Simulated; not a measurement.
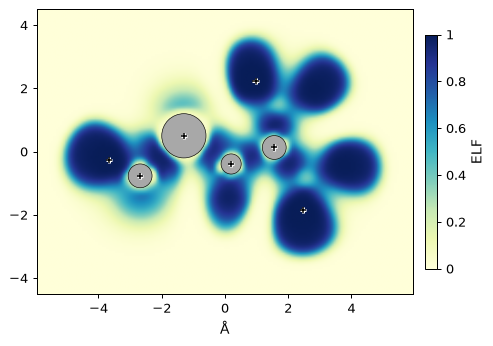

The ELF on a plane through atoms (crosses mark nuclei in the plane; grey discs cover the cores).

Level of theory: RKS PBE0-D4/def2-TZVP.

Candidates:
A. C4H2CoO4P
B. CH6Sn
C. C5H15NSi

Question: Which system is this?

Answer: Candidate C: C5H15NSi on the plane of atoms C4, Si1 and N8, which holds Si, C, H and N. C–N (1.47 Å): the ELF peaks at about 0.90 between the atoms, as expected for a shared electron pair. Si–N (1.74 Å): the ELF peaks at about 0.90 between the atoms (a polar covalent bond).

Time and hardware: 3 timed runs behind this (PBE0-D4/def2-TZVP single point) took 0.95 to 7 s of wall time each, on 2 to 4 threads of AMD EPYC 7R13 or Arm Neoverse V2, plus one NVIDIA H100 GPU for 2 of the runs. Shared hosts and GPUs; development build.
